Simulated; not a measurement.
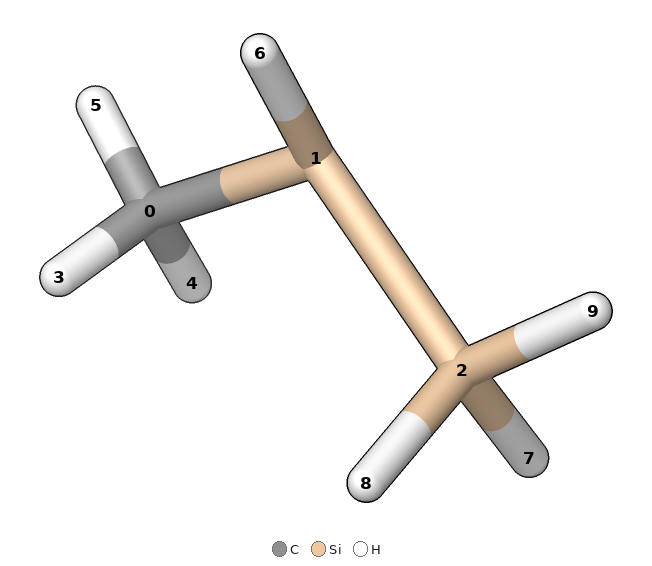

The picture shows the input geometry. Atoms are numbered from 0, in the order of the input.

Input:

```yaml
crystal:
  periodic: [false, false, false]
  atoms:
    - {symbol: C, position_ang: [-1.416056, 0.627999, -0.848497]}
    - {symbol: Si, position_ang: [0.344764, -0.027984, -0.910070]}
    - {symbol: Si, position_ang: [1.168272, -0.829192, 1.113135]}
    - {symbol: H, position_ang: [-1.470730, 1.528196, -0.229088]}
    - {symbol: H, position_ang: [-2.093347, -0.117365, -0.427402]}
    - {symbol: H, position_ang: [-1.767501, 0.884249, -1.850132]}
    - {symbol: H, position_ang: [1.261307, 0.968065, -1.538956]}
    - {symbol: H, position_ang: [0.289117, -1.927558, 1.599915]}
    - {symbol: H, position_ang: [1.227606, 0.211747, 2.180791]}
    - {symbol: H, position_ang: [2.539666, -1.369260, 0.913106]}
basis:
  gaussian: {orbitals: "6-31G*"}
magnetization: {spin_polarized: true, initial_magnetization: 1}
hamiltonian: {xc: {name: r2SCAN}}
md: {timestep: 2 fs, n_steps: 50, ensemble: nve, temperature: 1000, initial_velocities: maxwell_boltzmann, seed: 867}
```

It was started with:

```sh
dft run in.yaml --threads 4 --pin off --events-out ev --progress --plain --max-ram 10444MiB
```

Output (its end):

```
mean field -16901.38941196 eV, -621.1146047162 hartree, gradient 2.7e-5 eV, S^2 0.755100; 1 other end points of the search recorded, 0 dependent functions left out
the calculation of the forces begins
reference -16901.38942428 eV, -621.1146051691 hartree; 21, 20 occupied and 46, 47 virtual orbitals, 891 factors
md step    50: t =   100.00 fs  T =   558.0 K  F+E_penalty+E_count = -16901.38941196 eV  E_kin = 0.577027 eV  conserved = -16900.81238447 eV  (31 SCF iters)
Total energy: -16901.38942428 eV, -621.1146051691 hartree
Atom 0 at    -1.430837     0.634764    -0.919730 Å, force    -1.010704    -1.512578    -1.389789 eV/Å
Atom 1 at     0.328917     0.015017    -0.831768 Å, force     1.824513     1.882114    -1.028328 eV/Å
Atom 2 at     1.174050    -0.876512     1.070441 Å, force     1.028280     0.542418     1.732080 eV/Å
Atom 3 at    -1.590239     1.250582    -1.824103 Å, force     0.216059    -0.166277     0.185000 eV/Å
Atom 4 at    -1.678304     1.260871    -0.071128 Å, force    -0.479725    -0.154399     0.478208 eV/Å
Atom 5 at    -2.095735    -0.312244    -1.089844 Å, force     0.734269     1.793789     0.816110 eV/Å
Atom 6 at     1.413937     1.214520    -1.194063 Å, force    -1.322061    -1.315277     0.274334 eV/Å
Atom 7 at     0.615885    -2.224246     1.293592 Å, force    -0.092694    -0.251230     0.259655 eV/Å
Atom 8 at     1.082619     0.002461     2.382441 Å, force    -0.341692    -0.681073    -0.985343 eV/Å
Atom 9 at     2.694634    -0.974127     1.008005 Å, force    -0.556246    -0.137488    -0.341928 eV/Å
Dipole moment:    -0.334818     0.033564    -0.094520 e Å
```

The run converged.

Time and hardware: the run behind this (10 atoms in its input) took 31 s on 4 threads of AMD EPYC 9R45. The host was shared, so the time is rough. The program was a development build.
